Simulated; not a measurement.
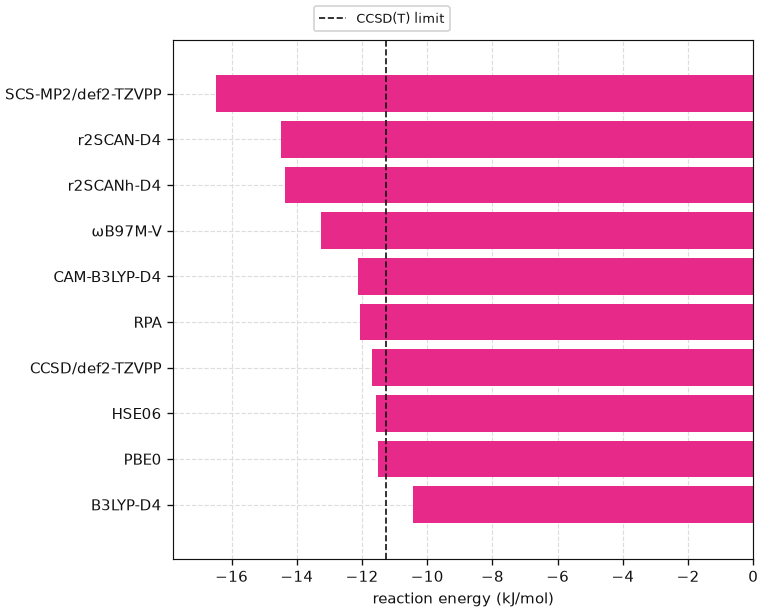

Electronic reaction energy of Ge₂H₄Cl₂ ([Cl][GeH]([Cl])[GeH3]) + H₂S (S) → GeH₂SCl₂ ([SH][GeH]([Cl])[Cl]) + GeH₄ ([GeH4]) (SMILES in brackets) at several levels (functionals in def2-TZVPP unless a basis is named), isolated molecules at PBE0-D4 triple-zeta geometries, minima by their frequencies, no zero-point or thermal terms. The line is frozen-core CCSD(T) at the basis limit (MP2 extrapolated from triple and quadruple zeta, plus CCSD(T) less MP2 in a smaller set). RPA holds a correlation term that converges slowly with the basis, so part of the distance to the limit is basis error. No dispersion term is added to HSE06 and PBE0. The distance of SCS-MP2/def2-TZVPP and CCSD/def2-TZVPP to the limit includes basis error.

Q: What range do the values span, the line included?

A: From −16.5 kJ/mol (SCS-MP2/def2-TZVPP) to −10.4 kJ/mol (B3LYP-D4).

Q: Give the values.

A:
```tsv
level	kJ/mol	less CCSD(T) limit
SCS-MP2/def2-TZVPP	−16.5	−5.2
r2SCAN-D4	−14.5	−3.2
r2SCANh-D4	−14.4	−3.1
ωB97M-V	−13.3	−2.0
CAM-B3LYP-D4	−12.1	−0.9
RPA	−12.1	−0.8
CCSD/def2-TZVPP	−11.7	−0.4
HSE06	−11.6	−0.3
PBE0	−11.5	−0.2
B3LYP-D4	−10.4	0.8
CCSD(T) limit	−11.3	0.0
```

Note: no scalar relativity up to krypton; outer-core shells are correlated without core-valence functions, which makes the correlated values less sure.
